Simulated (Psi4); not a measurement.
# GeNH4Cl (SMILES [NH2][GeH2][Cl]): BLYP/cc-pVDZ

Aim: the energy change on altering one bond length of GeNH4Cl at BLYP/cc-pVDZ, from 2 runs. 

The results are computed with Psi4 1.11.

4 further runs of the same task are left out: 1 that didn't finish, 3 set aside as unsound or not needed.

## Step 1: Starting point

GeNH4Cl: 7 atoms, total charge 0, spin state singlet. SMILES: `[NH2][GeH2][Cl]`. Geometry: relaxed at PBE0-D4/def2-TZVP. This is one conformer, not always the lowest.

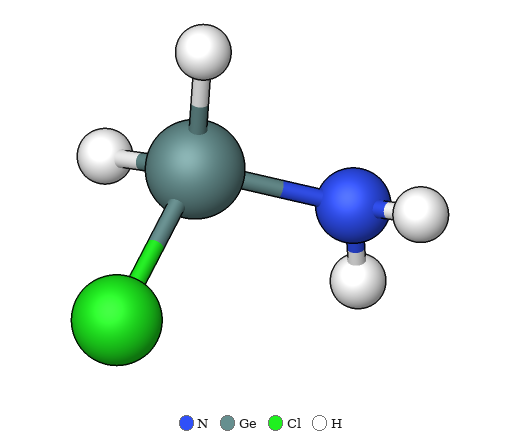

Viewed from a chosen angle; nitrogen blue, germanium teal, chlorine green, hydrogen white.

## Step 2: The energy at BLYP/cc-pVDZ

The input, clgeh4n.json:

```json
{
  "schema_name": "qcschema_input",
  "schema_version": 1,
  "molecule": {
    "schema_name": "qcschema_molecule",
    "schema_version": 2,
    "symbols": ["N", "Ge", "Cl", "H", "H", "H", "H"],
    "geometry": [-1.49836384, 0.97415382, -1.36570507, 1.09585218, 0.0062361, 0.66745127, 0.74549696, -3.8826313, 1.95492168, -3.21423517, 0.99550772, -0.52836742, -1.62308577, 0.02777897, -3.01921543, 1.05692382, 1.63442413, 3.05606509, 3.55306306, 0.11584021, -0.85151059],
    "molecular_charge": 0,
    "molecular_multiplicity": 1,
    "fix_symmetry": "c1",
    "fix_com": true,
    "fix_orientation": true
  },
  "driver": "energy",
  "model": {
    "method": "blyp",
    "basis": "cc-pVDZ"
  },
  "keywords": {
    "puream": true,
    "e_convergence": 1e-09,
    "d_convergence": 1e-08,
    "scf_type": "pk",
    "dft_radial_points": 99,
    "dft_spherical_points": 590
  }
}
```

On the command line:

```
$ psi4 --qcschema clgeh4n.json -n 1 --memory 1600MB
```

stdout:

```text
[...]
  Running in c1 symmetry.
[...]
  Nuclear repulsion =  274.823479614782059
[...]
  Multiplicity = 1
[...]
  Nalpha       = 30
  Nbeta        = 30
[...]
    Number of basis functions: 79
[...]
   @RKS iter   1: -2593.51781374190614   -2.50391e+00   1.68529e-02 DIIS/ADIIS
[...]
   @RKS iter  12: -2594.39972387978332    7.73070e-12   5.08684e-09 DIIS
[...]
    Orbital Energies [Eh]
    ---------------------
    Doubly Occupied:
       1A   -397.246782     2A   -100.712789     3A    -49.250240
       4A    -43.876014     5A    -43.874932     6A    -43.874852
       7A    -14.019395     8A     -9.144220     9A     -6.974463
      10A     -6.967420    11A     -6.967134    12A     -6.011274
      13A     -4.232271    14A     -4.228800    15A     -4.227839
      16A     -1.138222    17A     -1.137107    18A     -1.134863
      19A     -1.132924    20A     -1.132647    21A     -0.772905
      22A     -0.714308    23A     -0.500384    24A     -0.439875
      25A     -0.352594    26A     -0.322658    27A     -0.321991
      28A     -0.259855    29A     -0.250027    30A     -0.222557
[...]
  @RKS Final Energy: -2594.39972387978332
   => Energetics <=
    Nuclear Repulsion Energy =            274.8234796147820589
    One-Electron Energy =               -4153.8335404389736141
    Two-Electron Energy =                1400.3325675546566345
    DFT Exchange-Correlation Energy =    -115.7222306102486016
    Empirical Dispersion Energy =           0.0000000000000000
    VV10 Nonlocal Energy =                  0.0000000000000000
    Total Energy =                      -2594.3997238797833234
[...]
 Multipole Moments:
 ------------------------------------------------------------------------------------
     Multipole            Electronic (a.u.)      Nuclear  (a.u.)        Total (a.u.)
 ------------------------------------------------------------------------------------
 L = 1.  Multiply by 2.5417464519 to convert [e a0] to [Debye]
 Dipole X            :        -37.3541139           37.0248371           -0.3292768
 Dipole Y            :         56.7495534          -56.2125491            0.5370043
 Dipole Z            :        -44.1082626           43.6891454           -0.4191172
 Magnitude           :                                                    0.7566083
[...]
```

The result, in JSON:

```text
{
 "driver": "energy",
 "model": {
  "method": "blyp",
  "basis": "cc-pVDZ"
 },
 "success": true,
 "return_result": -2594.3997238797833,
 "properties": {
  "calcinfo_nbasis": 79,
  "calcinfo_nmo": 79,
  "calcinfo_nalpha": 30,
  "calcinfo_nbeta": 30,
  "calcinfo_natom": 7,
  "nuclear_repulsion_energy": 274.82347961478206,
  "return_energy": -2594.3997238797833,
  "scf_one_electron_energy": -4153.833540438974,
  "scf_two_electron_energy": 1400.3325675546566,
  "scf_xc_energy": -115.7222306102486,
  "scf_dipole_moment": [-0.32927677629594143, 0.537004308180677, -0.41911720153964893],
  "scf_total_energy": -2594.3997238797833,
  "scf_iterations": 12
 }
}
```

Wall time 51 s (1 thread of AMD EPYC, shared host); peak memory 1.3 GiB.

## Step 3: The distorted shape: energy and gradient at BLYP/cc-pVDZ

The input, calc.inp:

```
memory 1600 MB

molecule geom {
  0 1
  N
  Ge 1 1.817825
  Cl 2 2.17566 1 112.79902
  H 1 1.01041 2 114.97642 3 63.95289
  H 1 1.010337 4 109.06445 2 130.83004
  H 2 1.529861 1 108.67206 5 179.00947
  H 2 2.2947 6 115.10104 1 122.11281
  symmetry c1
  no_reorient
  no_com
}

set globals {
  basis cc-pVDZ
  reference rks
  puream true
  e_convergence 1e-09
  d_convergence 1e-08
  scf_type pk
  dft_radial_points 99
  dft_spherical_points 590
}

E = gradient('blyp')
print_variables()
```

On the command line:

```
$ psi4 calc.inp calc.out -n 1
```

calc.out:

```text
[...]
  Running in c1 symmetry.
[...]
  Nuclear repulsion =  270.292823758584746
[...]
  Multiplicity = 1
[...]
  Nalpha       = 30
  Nbeta        = 30
[...]
    Number of basis functions: 79
[...]
   @RKS iter   1: -2593.27271313400433   -2.45177e+00   1.72276e-02 ADIIS/DIIS
[...]
   @RKS iter  14: -2594.33712567601151    6.82121e-12   1.39246e-09 DIIS
[...]
    Orbital Energies [Eh]
    ---------------------
    Doubly Occupied:
       1A   -397.268042     2A   -100.726448     3A    -49.269732
       4A    -43.895853     5A    -43.894977     6A    -43.894199
       7A    -14.029616     8A     -9.157670     9A     -6.988077
      10A     -6.980857    11A     -6.980529    12A     -6.028845
      13A     -4.249297    14A     -4.247068    15A     -4.245085
      16A     -1.154686    17A     -1.153203    18A     -1.151618
      19A     -1.150322    20A     -1.149299    21A     -0.782330
      22A     -0.725711    23A     -0.495930    24A     -0.447265
      25A     -0.361119    26A     -0.333240    27A     -0.287325
      28A     -0.268131    29A     -0.239290    30A     -0.231319
[...]
  @RKS Final Energy: -2594.33712567601151
   => Energetics <=
    Nuclear Repulsion Energy =            270.2928237585847455
    One-Electron Energy =               -4144.0305875802678202
    Two-Electron Energy =                1395.0116359526359702
    DFT Exchange-Correlation Energy =    -115.6109978069645905
    Empirical Dispersion Energy =           0.0000000000000000
    VV10 Nonlocal Energy =                  0.0000000000000000
    Total Energy =                      -2594.3371256760115102
[...]
 Multipole Moments:
 ------------------------------------------------------------------------------------
     Multipole            Electronic (a.u.)      Nuclear  (a.u.)        Total (a.u.)
 ------------------------------------------------------------------------------------
 L = 1.  Multiply by 2.5417464519 to convert [e a0] to [Debye]
 Dipole X            :         -1.0354915            0.6384948           -0.3969966
 Dipole Y            :          1.0475804           -0.9457531            0.1018273
 Dipole Z            :          2.9993824           -3.7887014           -0.7893191
 Magnitude           :                                                    0.8893817
[...]
  -Total Gradient:
     Atom            X                  Y                   Z
    ------   -----------------  -----------------  -----------------
       1       -0.004629966138    -0.016362342615     0.004035604061
       2       -0.046169599678    -0.027380634763    -0.021692705635
       3       -0.000928876203     0.015227790704    -0.007826812777
       4        0.013454017818     0.006853616989     0.005412416455
       5       -0.011804057606     0.006192610555     0.006067937962
       6        0.005140819272    -0.006068955822    -0.003654016543
       7        0.044933509405     0.021529485613     0.017660488188
[...]
```

It took 2.2 min on 1 thread of AMD EPYC, shared host; peak memory 1.3 GiB.

## Step 4: Results

Level: BLYP/cc-pVDZ.

```
                                                          quantity           value
                                         first shape: total energy  -2594.39972 Eh
                                        first shape: dipole moment          1.92 D
                                          first shape: HOMO energy        -6.06 eV
                                          first shape: LUMO energy        -0.32 eV
                                        first shape: HOMO–LUMO gap         5.74 eV
                                     distorted shape: total energy  -2594.33713 Eh
                                    distorted shape: dipole moment          2.26 D
                                      distorted shape: HOMO energy        -6.29 eV
                                      distorted shape: LUMO energy        -2.71 eV
                                    distorted shape: HOMO–LUMO gap         3.58 eV
                         distorted shape: largest force on an atom      2.977 eV/Å
energy change with the Ge2–H7 bond stretched from 1.530 to 2.295 Å        1.703 eV
```

**Reading.** One bond (distorted shape) is far stretched, which a spin-restricted single reference describes badly; a broken-symmetry solution may lie lower. With the Ge2–H7 bond stretched from 1.530 to 2.295 Å the energy rises by 1.70 eV (164 kJ/mol). The first shape isn't relaxed at this level, so the change isn't measured from a minimum. A restricted reference can't describe the breaking bond well at this length.
